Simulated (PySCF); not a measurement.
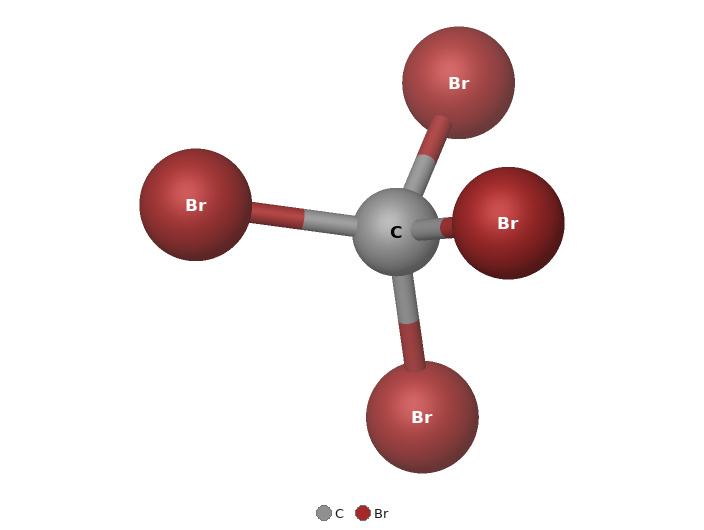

A ball-and-stick model of a molecule. Every bond is drawn as one stick, whatever its order.

The geometry was computed by an optimisation with PBE/def2-SVP.

> Give the formula.

CBr4, 5 atoms: 1 carbon and 4 bromine.

> How many atoms are distinct by symmetry?

2: 1 C, 4 Br.

> What is its SMILES?

BrC(Br)(Br)Br

> What is the point group of this geometry?

Td.

> Name some functional groups or characteristic bonds that it holds.

Among them: C–Br bond.

Time and hardware: the calculation behind this (5 atoms in its input) took 18 s on 4 threads (processor not recorded).
